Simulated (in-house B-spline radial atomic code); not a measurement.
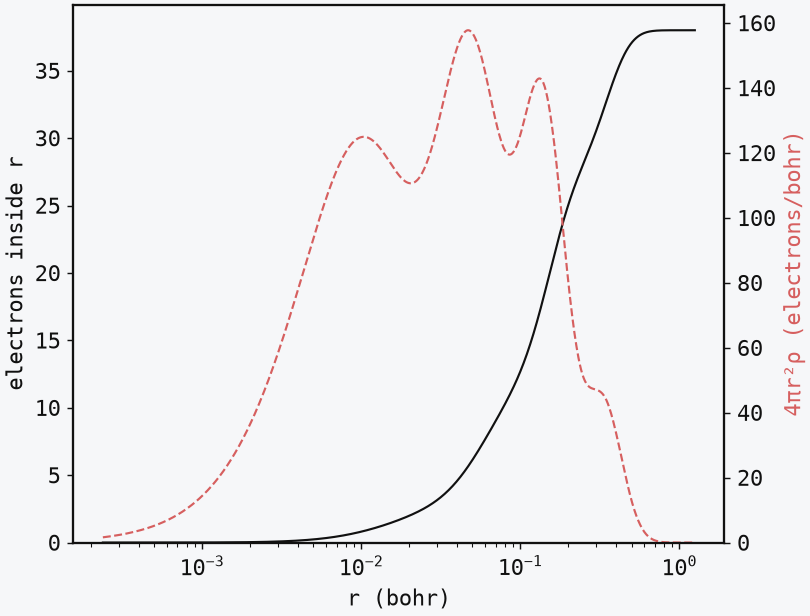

The polonium ion Po⁴⁶⁺ in the configuration [Kr] 4d2 (open shells shared over both j by 2j + 1). The calculation used an in-house B-spline radial code at this level: Dirac-Coulomb PW91, spherical fractional occupations, Fermi nucleus, basis-set limit.

The plot shows the number of electrons inside radius r (solid) and the radial density 4πr²ρ (dashed).

> What does the plot show?

The count levels off at 38 electrons. Half of them lie within 0.146 bohr, 90 % within 0.383 bohr and 99 % within 0.562 bohr. The radial density has minima at 0.021 and 0.086 bohr, where the count stands at 2.0 and 10.9; these part the shells that the density resolves.

Cost: the run behind this took 0.76 s (wall time) on one thread (processor not recorded).
